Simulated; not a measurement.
# Gaps and decay in SnSe2/CdBr2 stacks

Wanted: band edges and complex bands along the stacking of SnSe2/CdBr2. The crystals are SnSe2 1T layers and CdBr2 1T layers, on a common net of side 3.84 Å (+0.0 % and -4.0 % against typed lattice constants near PBE's). Layer spacings come from each crystal relaxed along the normal on that net, and the joins take the mean spacing. The stacks are then relaxed. The first steps treat the bulk crystals alone. r2SCAN has lattice constants of its own, so the true strain differs.

Method: r2SCAN+D3(BJ) DFT, plane waves, PAW files, in the first sound run; inputs show where later runs differ.

## 1. The starting structure

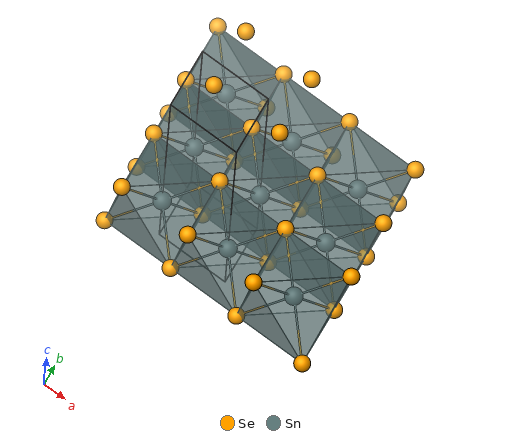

Start, viewed from a free direction; selenium orange, tin teal. 2×2×1 cells are drawn. Bonds to atoms that aren't drawn are left out. Some periodic images of atoms are drawn too.

## 2. Relaxing along the normal, strain 0, crystal SnSe2 1T layers

The crystal is held to the common net and relaxed along the normal.

The input, input.yaml:

```yaml
crystal:
  lattice:
    - [3.84, 0.0, 0.0]
    - [-1.92, 3.3255375505, 0.0]
    - [0.0, 0.0, 6.14]
  atoms:
    - { symbol: Se, position: [0.3333333333, 0.6666666667, 0.0] }
    - { symbol: Sn, position: [0.0, 0.0, 0.2589576547] }
    - { symbol: Se, position: [0.6666666667, 0.3333333333, 0.5179153094] }
kpoints:
  mp_grid: { grid: [8, 8, 4] }
scf:
  occupations: { method: fixed }
  max_iter: 120
hamiltonian:
  xc: r2scan
  dispersion: d3bj
output: {}
relax:
  f_tol: 0.01
  max_steps: 40
  cell: { fix: [a, b, angles] }
```

Launch:

```console
$ dft run input.yaml --threads 4 --pin off --max-ram 10240MiB --backend cpu --events-out ev --progress --plain --runs-dir out
```

Numbers of over 12 decimals in the logs are rounded to 6 here.

The program printed:

```text
Warning: the engine holds no damping parameters fitted to this dispersion correction and functional, so the run takes those fitted to r2scan beside the three-body term, which d3bj leaves out (hamiltonian.dispersion, under Limitations)
Engine: dft, x86_64-unknown-linux-gnu
Pseudopotentials: kind: paw
Pseudopotential: Se, paw, valence charge 16, recommended cutoff 500 eV (meta_gga), Se.paw
Pseudopotential: Sn, paw, valence charge 14, recommended cutoff 500 eV (meta_gga), Sn.paw
Functional definition: r2SCAN
  parameter k0 = 0.174
  parameter k1 = 0.065
  parameter a1 = 4.9479
  exchange = r2scan_x(k0 = k0, k1 = k1, a1 = a1)
  correlation = r2scan_c
Crystal: 3 atoms, lattice volume = 78.408 Å³
Basis set: ecut = 500 eV, 1985 PW (Γ), exchange–correlation on 120×120×180 points (64 copies of the dense FFT grid, shifted against one another)
Bands: 28, of which v1, the nominal top of the filled ones, is band 23 counted from 1 (22 counted from 0)
Symmetry: 12 space group operations
Space group: P-3m1 (ITA 164), of the structure as read, at distance tolerance 4.3e-5 Å
k-points: 35 of 256
Non-local potential: Se, projectors of the file, l = 0: 2, l = 1: 2, l = 2: 3, l = 3: 1
Non-local potential: Sn, projectors of the file, l = 0: 2, l = 1: 2, l = 2: 2, l = 3: 2
PAW form: soft (Blöchl's): semilocal exchange-correlation on the pseudo side does not see the compensation charge
PAW frozen core: Se, regenerated for the run's functional (the file was generated under x = pbe(κ = 0.804, μ = 0.219515), c = pbe(β = 0.066725))
PAW frozen core: Sn, regenerated for the run's functional (the file was generated under x = pbe(κ = 0.804, μ = 0.219515), c = pbe(β = 0.066725))
PAW one-centre angular grid: Se, 590 points (default); XC on 160 Gauss nodes
PAW one-centre angular grid: Sn, 590 points (default); XC on 249 of its mesh's 2787 points in the sphere
Initial density: superposition of atomic densities (neutral atoms: chi_scale 0, normalization atom), corrected by the library's trained network
Initial wavefunctions: pseudopotential atomic-orbital guess
Functional: x = r2scan, c = r2scan; τ floored in thin density (d = 2e-4 eV/Å³)
SCF iter   1: F=—  HF=-16996.637217 eV  |F-HF|=—  |Δ(HF+E_count)|=         —  Δρ=6.70e-3  dr2=5.68e-2  dr2_τ=6.47e-3  ethr=1.77e-3  ⟨swp⟩=5.0  Hψ=3573  notcnv=0  defer=104
preconditioner: auto → Resta (q_TF=auto, 2.496 Å⁻¹)  ε∞=2.6  [insulator: Δε(μ)=1.004 eV  Ē_g=16.801 eV  n_scr=22 (ndim 8)  ℏωp=21.4 eV  f_vac=0.061  ε∞_Penn≈2.6]
SCF iter   2: F=—  HF=-16996.648635 eV  |F-HF|=—  |Δ(HF+E_count)|=   1.14e-2  Δρ=3.03e-3  dr2=5.16e-3  dr2_τ=2.40e-4  ethr=1.23e-4  ⟨swp⟩=3.0  Hψ=2109  notcnv=0  defer=104
SCF iter   3: F=—  HF=-16996.649069 eV  |F-HF|=—  |Δ(HF+E_count)|=   4.35e-4  Δρ=1.20e-3  dr2=7.86e-4  dr2_τ=1.45e-5  ethr=1.12e-5  ⟨swp⟩=2.9  Hψ=1744  notcnv=0  defer=70
automatic band count: iteration 3 solves 27 bands in place of 28: the levels show a gap, and the empty bands left out lie too high to hold charge; the band table lists the bands solved (type scf.n_extra_bands for more)
SCF iter   4: F=—  HF=-16996.649163 eV  |F-HF|=—  |Δ(HF+E_count)|=   9.42e-5  Δρ=2.18e-4  dr2=2.22e-5  dr2_τ=9.59e-7  ethr=1.71e-6  ⟨swp⟩=2.0  Hψ=1283  notcnv=0  defer=70
SCF iter   5: F=—  HF=-16996.649175 eV  |F-HF|=—  |Δ(HF+E_count)|=   1.17e-5  Δρ=6.52e-5  dr2=2.22e-6  dr2_τ=5.76e-8  ethr=4.83e-8  ⟨swp⟩=2.0  Hψ=1692  notcnv=0
SCF iter   6: F=-16996.649177 eV  HF=-16996.649177 eV  |F-HF|=1.21e-8  |Δ(HF+E_count)|=   1.55e-6  Δρ=7.78e-6  dr2=5.35e-8  dr2_τ=6.71e-10  ethr=2.17e-10  ⟨swp⟩=3.6  Hψ=3956  notcnv=0
SCF 1 converged in 6 iterations: F = -16996.649177 eV  dr2 = 5.35e-8
  greatest PAW one-centre occupation: 1.000 electrons in one spin orbital (limit 2), on the Se atom at site 2 (counted from 0), in its partial waves of l = 2
relax step   1: F+E_penalty+E_count = -16996.64917658 eV  Δ(F+E_penalty+E_count) = +0.000e0 eV  max|allowed force component| = 2.394e-1 eV/Å  Δτ_max = 0.0000 Å  P = -0.937 GPa  Ω = 78.408 Å³  fix = [a, b, alpha, beta, gamma]  reactions: a -0.879, b -0.879 GPa  (6 SCF iters, dr2 threshold 1.00e-7 eV, accepted)
Crystal: 3 atoms, lattice volume = 79.331 Å³
Initial density: handed on by an earlier stage of this run
Initial wavefunctions: those handed on with the density
iter 1 solved again at ethr=6.62e-5 eV; its pass at ethr=3.10e-3 eV (dr2=3.05e-2 eV) is discarded
SCF iter   1: F=—  HF=-16996.545715 eV  |F-HF|=—  |Δ(HF+E_count)|=         —  Δρ=5.91e-3  dr2=2.56e-2  dr2_τ=4.34e-2  ethr=6.62e-5  ⟨swp⟩=1.7  Hψ=4073  notcnv=0  defer=59
automatic band count: iteration 1 solves 27 bands in place of 28: the levels show a gap, and the empty bands left out lie too high to hold charge; the band table lists the bands solved (type scf.n_extra_bands for more)
preconditioner: auto → Resta (q_TF=auto, 2.491 Å⁻¹)  ε∞=2.7  [insulator: Δε(μ)=1.139 eV  Ē_g=16.516 eV  n_scr=22 (ndim 8)  ℏωp=21.3 eV  f_vac=0.110  ε∞_Penn≈2.7]
SCF iter   2: F=—  HF=-16996.618974 eV  |F-HF|=—  |Δ(HF+E_count)|=   7.33e-2  Δρ=2.86e-3  dr2=4.88e-3  dr2_τ=5.38e-5  ethr=5.57e-5  ⟨swp⟩=2.9  Hψ=1331  notcnv=0  defer=70
SCF iter   3: F=—  HF=-16996.619204 eV  |F-HF|=—  |Δ(HF+E_count)|=   2.30e-4  Δρ=6.59e-4  dr2=3.44e-4  dr2_τ=1.09e-5  ethr=1.06e-5  ⟨swp⟩=2.1  Hψ=1321  notcnv=0  defer=70
SCF iter   4: F=—  HF=-16996.619372 eV  |F-HF|=—  |Δ(HF+E_count)|=   1.67e-4  Δρ=1.82e-4  dr2=2.73e-5  dr2_τ=9.39e-7  ethr=7.48e-7  ⟨swp⟩=2.0  Hψ=1820  notcnv=0  defer=70
SCF iter   5: F=—  HF=-16996.619379 eV  |F-HF|=—  |Δ(HF+E_count)|=   7.49e-6  Δρ=6.04e-5  dr2=3.29e-6  dr2_τ=7.41e-8  ethr=5.93e-8  ⟨swp⟩=2.0  Hψ=1750  notcnv=0  defer=2
SCF iter   6: F=-16996.619381 eV  HF=-16996.619381 eV  |F-HF|=1.46e-7  |Δ(HF+E_count)|=   1.31e-6  Δρ=1.59e-5  dr2=2.19e-7  dr2_τ=2.83e-9  ethr=6.52e-10  ⟨swp⟩=3.1  Hψ=3998  notcnv=0
SCF 2 converged in 6 iterations: F = -16996.619381 eV  dr2 = 2.19e-7
relax step   2: F+E_penalty+E_count = -16996.61938091 eV  Δ(F+E_penalty+E_count) = +2.980e-2 eV  max|allowed force component| = 6.275e-1 eV/Å  Δτ_max = 0.0969 Å  P = +1.827 GPa  Ω = 79.331 Å³  energy of the carried Pulay correction = -3.467e-5 eV  fix = [a, b, alpha, beta, gamma]  (6 SCF iters, dr2 threshold 3.00e-7 eV, rejected (line search))
Crystal: 3 atoms, lattice volume = 78.960 Å³
iter 1 solved again at ethr=2.69e-5 eV; its pass at ethr=3.10e-3 eV (dr2=1.24e-2 eV) is discarded
SCF iter   1: F=—  HF=-16996.662257 eV  |F-HF|=—  |Δ(HF+E_count)|=         —  Δρ=4.04e-3  dr2=1.35e-2  dr2_τ=1.95e-2  ethr=2.69e-5  ⟨swp⟩=2.0  Hψ=3763  notcnv=0  defer=64
automatic band count: iteration 1 solves 27 bands in place of 28: the levels show a gap, and the empty bands left out lie too high to hold charge; the band table lists the bands solved (type scf.n_extra_bands for more)
preconditioner: auto → Resta (q_TF=auto, 2.493 Å⁻¹)  ε∞=2.7  [insulator: Δε(μ)=0.984 eV  Ē_g=16.396 eV  n_scr=22 (ndim 8)  ℏωp=21.3 eV  f_vac=0.082  ε∞_Penn≈2.7]
SCF iter   2: F=—  HF=-16996.655114 eV  |F-HF|=—  |Δ(HF+E_count)|=   7.14e-3  Δρ=1.97e-3  dr2=2.17e-3  dr2_τ=2.34e-5  ethr=2.69e-5  ⟨swp⟩=2.7  Hψ=1322  notcnv=0  defer=68
SCF iter   3: F=—  HF=-16996.655344 eV  |F-HF|=—  |Δ(HF+E_count)|=   2.30e-4  Δρ=5.38e-4  dr2=2.30e-4  dr2_τ=5.66e-6  ethr=4.71e-6  ⟨swp⟩=2.9  Hψ=1681  notcnv=0  defer=70
SCF iter   4: F=—  HF=-16996.655430 eV  |F-HF|=—  |Δ(HF+E_count)|=   8.57e-5  Δρ=1.45e-4  dr2=1.63e-5  dr2_τ=4.53e-7  ethr=5.01e-7  ⟨swp⟩=2.0  Hψ=1817  notcnv=0  defer=70
SCF iter   5: F=—  HF=-16996.655433 eV  |F-HF|=—  |Δ(HF+E_count)|=   2.71e-6  Δρ=4.45e-5  dr2=1.58e-6  dr2_τ=4.83e-8  ethr=3.53e-8  ⟨swp⟩=2.0  Hψ=1750  notcnv=0  defer=3
SCF iter   6: F=—  HF=-16996.655433 eV  |F-HF|=—  |Δ(HF+E_count)|=   3.27e-7  Δρ=1.29e-5  dr2=1.44e-7  dr2_τ=1.76e-9  ethr=3.44e-9  ⟨swp⟩=2.0  Hψ=1750  notcnv=0  defer=1
SCF iter   7: F=—  HF=-16996.655433 eV  |F-HF|=—  |Δ(HF+E_count)|=   1.32e-7  Δρ=3.48e-6  dr2=8.29e-9  dr2_τ=2.30e-10  ethr=3.13e-10  ⟨swp⟩=2.0  Hψ=1400  notcnv=0  defer=1
SCF iter   8: F=—  HF=-16996.655433 eV  |F-HF|=—  |Δ(HF+E_count)|=   4.03e-9  Δρ=6.64e-7  dr2=3.39e-10  dr2_τ=7.59e-12  ethr=1.80e-11  ⟨swp⟩=2.0  Hψ=1738  notcnv=0  defer=1
SCF iter   9: F=-16996.655433 eV  HF=-16996.655433 eV  |F-HF|=7.28e-12  |Δ(HF+E_count)|=  2.11e-10  Δρ=1.39e-7  dr2=1.87e-11  dr2_τ=6.32e-13  ethr=1.00e-12  ⟨swp⟩=6.7  Hψ=4649  notcnv=0
SCF 3 converged in 9 iterations: F = -16996.655433 eV  dr2 = 1.87e-11
relax step   3: F+E_penalty+E_count = -16996.65543315 eV  Δ(F+E_penalty+E_count) = -6.257e-3 eV  max|allowed force component| = 1.051e-2 eV/Å  Δτ_max = 0.0319 Å  P = -0.315 GPa  Ω = 78.960 Å³  energy of the carried Pulay correction = -2.078e-5 eV  fix = [a, b, alpha, beta, gamma]  reactions: a -0.493, b -0.493 GPa  (9 SCF iters, accepted)
[...]
relax step   4: F+E_penalty+E_count = -16996.65551459 eV  Δ(F+E_penalty+E_count) = -8.145e-5 eV  max|allowed force component| = 2.635e-3 eV/Å  Δτ_max = 0.0047 Å  P = -0.316 GPa  Ω = 79.160 Å³  energy of the carried Pulay correction = -2.826e-5 eV  fix = [a, b, alpha, beta, gamma]  reactions: a -0.495, b -0.495 GPa  (6 SCF iters, dr2 threshold 6.90e-9 eV, accepted)
Basis set: ecut = 500 eV, 1985 PW (Γ), exchange–correlation on 120×120×192 points (64 copies of the dense FFT grid, shifted against one another)
Initial wavefunctions: pseudopotential atomic-orbital guess (no wavefunctions were taken with the density)
iter 1 solved again at ethr=1.26e-7 eV; its pass at ethr=3.10e-3 eV (dr2=5.78e-5 eV) is discarded
SCF iter   1: F=—  HF=-16996.655526 eV  |F-HF|=—  |Δ(HF+E_count)|=         —  Δρ=4.69e-5  dr2=3.25e-8  dr2_τ=5.20e-9  ethr=1.26e-7  ⟨swp⟩=3.0  Hψ=6205  notcnv=0  defer=105
preconditioner: auto → Resta (q_TF=auto, 2.492 Å⁻¹)  ε∞=2.6  [insulator: Δε(μ)=1.043 eV  Ē_g=16.897 eV  n_scr=22 (ndim 8)  ℏωp=21.3 eV  f_vac=0.087  ε∞_Penn≈2.6]
SCF iter   2: F=—  HF=-16996.655541 eV  |F-HF|=—  |Δ(HF+E_count)|=   1.52e-5  Δρ=2.36e-5  dr2=8.19e-9  dr2_τ=1.34e-7  ethr=7.07e-11  ⟨swp⟩=2.3  Hψ=1637  notcnv=0  defer=68
SCF iter   3: F=—  HF=-16996.655544 eV  |F-HF|=—  |Δ(HF+E_count)|=   2.85e-6  Δρ=8.49e-7  dr2=2.36e-10  dr2_τ=1.52e-10  ethr=1.78e-11  ⟨swp⟩=2.2  Hψ=1231  notcnv=0  defer=71
SCF iter   4: F=—  HF=-16996.655544 eV  |F-HF|=—  |Δ(HF+E_count)|=   3.42e-9  Δρ=1.72e-7  dr2=3.07e-11  dr2_τ=1.53e-12  ethr=1.00e-12  ⟨swp⟩=6.5  Hψ=4634  notcnv=0
SCF iter   5: F=-16996.655544 eV  HF=-16996.655544 eV  |F-HF|=3.64e-12  |Δ(HF+E_count)|=  1.46e-11  Δρ=6.64e-8  dr2=6.25e-12  dr2_τ=1.63e-13  ethr=1.00e-12  ⟨swp⟩=6.0  Hψ=4449  notcnv=0
SCF 5 converged in 5 iterations: F = -16996.655544 eV  dr2 = 6.25e-12
relax step   5: F+E_penalty+E_count = -16996.65554405 eV  Δ(F+E_penalty+E_count) = -2.946e-5 eV  max|allowed force component| = 2.630e-3 eV/Å  Δτ_max = 0.0000 Å  P = -0.315 GPa  Ω = 79.160 Å³  fix = [a, b, alpha, beta, gamma]  reactions: a -0.495, b -0.495 GPa  stress off target by 4.39e-2 GPa on what of the cell is left free  SCF on the basis re-selected at this cell (its energy is not comparable with the rows above)  (5 SCF iters)
basis re-selected at this cell: Δ(F+E_penalty+E_count) = -2.946e-5 eV, ΔP = +0.000 GPa vs the last step (what re-selecting the basis moved, of the pressure what is left beyond the Pulay correction that the steps carried, after the strain that the cell walked since its last selection, with what the two solves' SCF thresholds leave and, on support functions, any second-order correction that the steps lacked; it is no measure of the basis error at this ecutwfc). The dense FFT grid was sized anew with the basis: this SCF ran on 30×30×48 points, the steps before it on 30×30×45, so part of this shift can come from that change (see relax.cell in the input reference). [rest of the remark cut]
SCF converged after 5 iterations
Free energy (F): -16996.655544 eV
Harris-Foulkes:  -16996.655544 eV  (|F-HF|=3.64e-12)
Internal energy: -16996.655544 eV  (E = F + TS)
E sigma→0 (E₀):  -16996.655544 eV
Fermi energy:    7.447059 eV
--- Per-component energies (eV) ---
  E_band       = -909.626563
  E_kinetic    = 424.533267
  E_local      = -6109.707976  (includes V_loc(G=0)·N_el)
  E_nonlocal   = -1221.996466
  E_hartree    = 3126.664311
  E_xc         = -569.591625
  E_vxc        = -313.736795  (∫ρ·V_xc dr)
  E_paw        = -8014.907011  (= ΣΔE_a)
  E_vpaw       = 41.263883  (= ΣTr[D̂ρ^β])
  E_aug_tail   = -0.000422  (compensation charges beyond the density's cutoff)
  E_vtau       = 16.689262  (kinetic-family band-sum trace: ∫τ·v_τ [+ j·A + Jᵃ·Aᵃ] dr)
  E_ewald      = -4628.359597
  E_disp       = -0.495805  (pairwise vdW)
  E_core_change = -2.794221  (= ΣΔE_core)
  E_smearing   = -0.000000  (= −TS)
  E_closure    = -0.000000  (closes the sum)
  Σ components = -16996.655544   (vs F -16996.655544, Δ=0.00e0)
--- Forces (eV/Å), atoms counted from 1 ---
  atom   1  Se    -0.00000000     0.00000000    -0.00262954
  atom   2  Sn     0.00000000    -0.00000000     0.00000000
  atom   3  Se    -0.00000000    -0.00000000     0.00262954
  max |Σ_I F_I| component: 9.25e-18 eV/Å
--- Stress (GPa, compression-positive) ---
       -0.494605       0.000000       0.000000
        0.000000      -0.494605       0.000000
        0.000000       0.000000       0.043924
  P = ⅓ Tr σ = -0.3151 GPa (-3.151 kbar)
--- Relaxed structure (4 steps of the walk, 3 accepted, 1 SCFs on fresh bases) ---
  F+E_penalty+E_count = -16996.65554405 eV   max|allowed force component| = 2.630e-3 eV/Å   (the final SCF, on the basis selected at the relaxed cell)
  cell:  # Å, volume = 79.1598 Å³
    - [3.840000, 0, 0]
    - [-1.920000, 3.325538, 0]
    - [0, 0, 6.198856]
  atoms:
    - { symbol: Se, position: [0.333333, 0.666667, 0.00596834] }
    - { symbol: Sn, position: [0, 0, 0.2589576547] }
    - { symbol: Se, position: [0.666667, 0.333333, 0.511947] }
```

Elapsed: 7.5 s, on 4 threads of Intel Xeon Platinum 8488C (Sapphire Rapids), shared host; peak memory 0.69 GiB; 27 s of CPU time.

The steps of the relaxation:

| step | energy less that of the first step (eV) | largest force component (eV/Å) | pressure (GPa) | volume (Å³) |
| --- | --- | --- | --- | --- |
| 1 | 0.0000 | 0.2394 | -0.94 | 78.41 |
| 2 | 0.0298 | 0.6275 | 1.83 | 79.33 |
| 3 | -0.0063 | 0.0105 | -0.32 | 78.96 |
| 4 | -0.0063 | 0.0026 | -0.32 | 79.16 |
| 5* | -0.0064 | 0.0026 | -0.32 | 79.16 |

Relaxation steps marked * repeat the geometry before them on a plane-wave basis chosen anew for their cell, so energy and pressure can jump there. Relaxation step 2 was tried and not accepted.

Forces are held to the 12 operations that the run works with; a distortion that breaks them can't arise in this run.

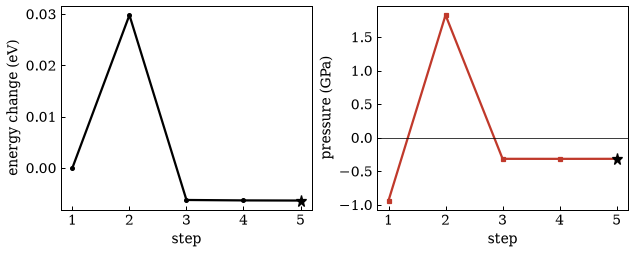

Energy and pressure along the relaxation. Stars mark steps on a basis chosen anew.

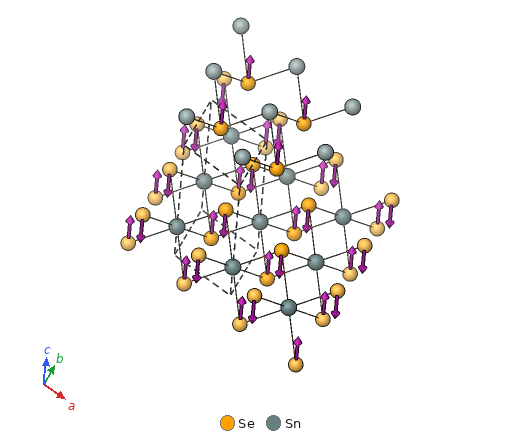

Displacements in the relaxation, exaggerated, measured against the changing cell; the longest in the cell stands for 0.04 Å. 2×2×1 cells are drawn. Some periodic images of atoms are drawn too.

| conventional cell, symmetrised | before | after | change |
| --- | --- | --- | --- |
| a (Å) | 3.840 | 3.840 | -0.0 % |
| b (Å) | 3.840 | 3.840 | -0.0 % |
| c (Å) | 6.140 | 6.199 | +1.0 % |
| volume (Å³/atom) | 26.14 | 26.39 | +1.0 % |

The atoms that moved most (Å, as changes of fractional coordinates times the final cell):

| atom | dx | dy | dz | length |
| --- | --- | --- | --- | --- |
| Se3 | 0.000 | 0.000 | -0.037 | 0.037 |
| Se1 | 0.000 | 0.000 | 0.037 | 0.037 |

Final coordinates:

```xyz
3
Lattice="3.8400 0.0000 0.0000 -1.9200 3.3255 0.0000 0.0000 0.0000 6.1989" Properties=species:S:1:pos:R:3 pbc="T T T"
Se    0.0000    2.2170    0.0370
Sn    0.0000    0.0000    1.6052
Se    1.9200    1.1085    3.1735
```

This step gave:

```
free energy  : -16996.6555 eV
Fermi energy : 7.447 eV
pressure     : -0.3151 GPa
```

The relaxation ends with a largest force component of 0.0026 eV/Å.

## 3. The bulk crystal and its band edges, strain 0, crystal SnSe2 1T layers

This step: r2SCAN DFT, plane waves, PAW files.

The band edges of this cell are searched, off the mesh as well.

The input, input.yaml:

```yaml
crystal:
  lattice:
    - [3.84, 0.0, 0.0]
    - [-1.92, 3.3255375505, 0.0]
    - [0.0, 0.0, 6.1988564576]
  atoms:
    - { symbol: Se, position: [0.3333333333, 0.6666666667, 0.0059683442] }
    - { symbol: Sn, position: [0.0, 0.0, 0.2589576547] }
    - { symbol: Se, position: [0.6666666667, 0.3333333333, 0.5119469652] }
kpoints:
  mp_grid: { grid: [8, 8, 4] }
  band_path: { path: [VBM, CBM], npoints: 24 }
scf:
  occupations: { method: fixed }
  max_iter: 120
hamiltonian:
  xc: r2scan
output:
  eigenvalues: true
checkpoint:
  write: SnSe2.run
  compress: false
  write_wavefunctions: false
```

The program printed:

```text
[...]
Crystal: 3 atoms, lattice volume = 79.160 Å³
Basis set: ecut = 500 eV, 1985 PW (Γ), exchange–correlation on 120×120×192 points (64 copies of the dense FFT grid, shifted against one another)
Bands: 28, of which v1, the nominal top of the filled ones, is band 23 counted from 1 (22 counted from 0)
Symmetry: 12 space group operations
[...]
k-points: 35 of 256
[...]
SCF iter   1: F=—  HF=-16996.146459 eV  |F-HF|=—  |Δ(HF+E_count)|=         —  Δρ=6.57e-3  dr2=5.67e-2  dr2_τ=6.89e-3  ethr=1.77e-3  ⟨swp⟩=5.0  Hψ=3577  notcnv=0  defer=102
[...]
SCF iter   6: F=-16996.159739 eV  HF=-16996.159739 eV  |F-HF|=1.06e-8  |Δ(HF+E_count)|=   1.54e-6  Δρ=7.24e-6  dr2=4.71e-8  dr2_τ=5.71e-10  ethr=2.17e-10  ⟨swp⟩=7.7  Hψ=4472  notcnv=0
SCF 1 converged in 6 iterations: F = -16996.159739 eV  dr2 = 4.71e-8
[...]
NSCF: frozen V_eff on 34 k-points
[...]
SCF converged after 6 iterations
Free energy (F): -16996.159739 eV
[...]
Internal energy: -16996.159739 eV  (E = F + TS)
E sigma→0 (E₀):  -16996.159739 eV
Fermi energy:    7.446969 eV
[...]
--- Band table (eV; the first three rows and the last of 35) ---
  k-point 0: bands = [... 19 lower, 6.8387, 7.1151, 7.1151, 7.4027, 8.8425, 10.9774, 12.4832, 12.4832, ... 1 higher]
  k-point 1: bands = [... 19 lower, 6.7771, 6.7771, 7.2065, 7.2065, 9.6784, 10.9679, 12.3422, 12.3422, ... 1 higher]
  k-point 2: bands = [... 19 lower, 6.7348, 6.7348, 7.2794, 7.2794, 10.2185, 10.9169, 12.2089, 12.2089, ... 1 higher]
  k-point 34: bands = [... 19 lower, 3.5101, 4.1497, 6.9778, 7.1067, 9.9253, 12.5873, 12.6317, 13.9679, ... 1 higher]
```

It took 5.1 s on 4 threads; peak memory 0.63 GiB; 18 s of CPU time.

Reading the cycles: dr2 is the Hartree energy of the density residual (eV), the measure of convergence; HF is the Harris–Foulkes estimate of the energy, which meets the free energy F at convergence.

Numbers from this step:

| Property | Result |
| --- | --- |
| free energy | -16996.1597 eV |
| gap on the k-mesh | 1.043 eV |
| gap on path | 0.8898 eV, by band count; negative where bands overlap |
| edge places on path | 0, 0.7258 1/A along the path |

Electronic bands along the path, in eV, zero at the Fermi level (highest filled level under fixed occupations); # counts the bands kept:

| point | #3 | #4 | #5 | #6 | #7 | #8 | #9 | #10 |
| --- | --- | --- | --- | --- | --- | --- | --- | --- |
| VBM | -1.78 | -0.61 | -0.45 | 0.04 | 2.47 | 4.48 | 4.66 | 5.48 |
| CBM | -2.39 | -2.19 | -0.85 | -0.58 | 0.93 | 4.69 | 5.86 | 6.44 |

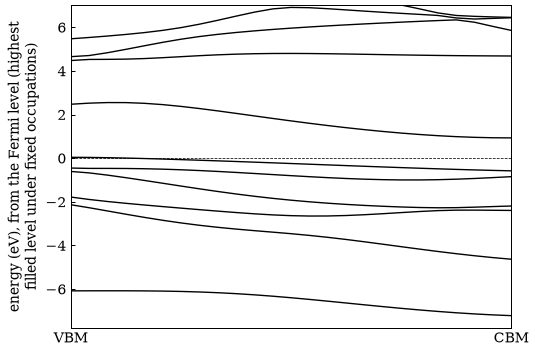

Electronic bands along the path.

The searched edges give 0.890 eV, under the 1.04 eV of the mesh, which misses an edge.

(Continued in part 2 of 6.)

[Logs are printed without paths, hosts, clocks, repeated set-up lines and the standing remarks that a program may print on its own settings, such as how far it seeks lower states.]

[Hosts, paths, dates, database ids (printed as entryN), source tags and the programs' standing remarks are cut or masked in the printed files.]
